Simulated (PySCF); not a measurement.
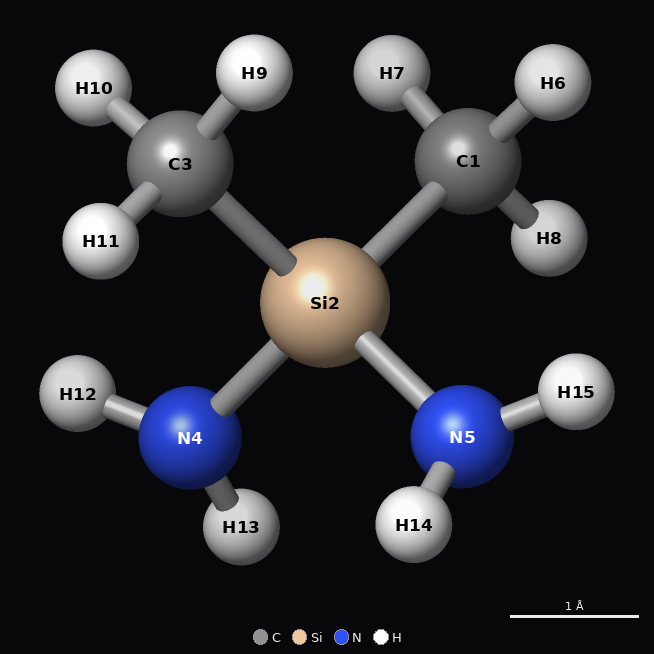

The computed structure is the end point of a PBE0-D3(BJ)/def2-SVP optimisation. No frequency run is at hand to confirm it as a minimum.

What are the angles C1–Si2–C3, C1–Si2–N4, C1–Si2–N5, Si2–C1–H6, Si2–C3–H9, Si2–C3–H10, Si2–C3–H11, Si2–N4–H12, Si2–N4–H13, Si2–N5–H14, Si2–N5–H15, C3–Si2–N4?

| angle | degrees |
| --- | --- |
| C1–Si2–C3 | 108.7 |
| C1–Si2–N4 | 116.1 |
| C1–Si2–N5 | 105.3 |
| Si2–C1–H6 | 111.8 |
| Si2–C3–H9 | 111.1 |
| Si2–C3–H10 | 111.3 |
| Si2–C3–H11 | 111.2 |
| Si2–N4–H12 | 120.2 |
| Si2–N4–H13 | 119.2 |
| Si2–N5–H14 | 119.7 |
| Si2–N5–H15 | 119.9 |
| C3–Si2–N4 | 105.3 |

The PBE0-D3(BJ)/def2-SVP geometry optimisation behind this (15 atoms in its input) took 42 s (wall time) on one thread of Arm Neoverse V1, with a peak memory of 0.54 GiB. The host was shared with other jobs.
